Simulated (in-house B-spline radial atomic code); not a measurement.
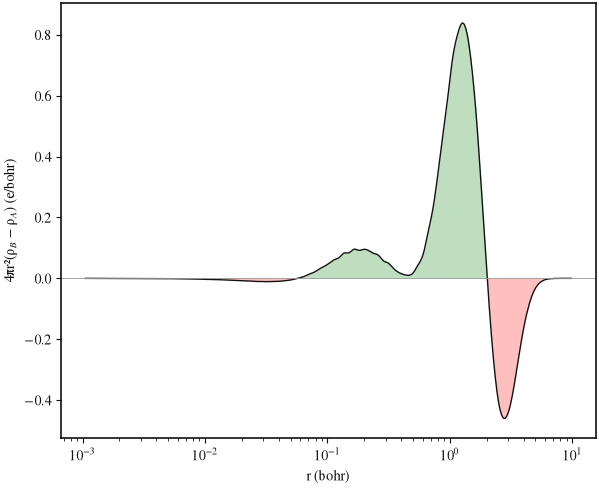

The potassium ion K⁴⁺ was computed in two configurations: [Ne] 3s2 3p2 4p1 (high spin); [Ne] 3s2 3p3 (high spin). Level of theory: non-relativistic LDA (Slater, VWN5), spin-polarised, spherical fractional occupations, point nucleus, basis-set limit. Computed with an in-house B-spline radial code.

The plot shows the radial density of run B less that of run A; on the logarithmic r axis, areas aren't charges.

**Assign A and B and describe the change of the density.**

A is [Ne] 3s2 3p2 4p1 (high spin); B is [Ne] 3s2 3p3 (high spin). B holds 0.75 electrons more than A where the difference is positive (most at r = 1.3 bohr) and 0.75 electrons fewer where it is negative (most at r = 2.8 bohr), with no net change. The energy of B less that of A is −46.7 eV.

Timing: of two timed runs behind this, the shorter took 0.06 s of wall time and the longer 0.21 s, on one thread (processor not recorded).
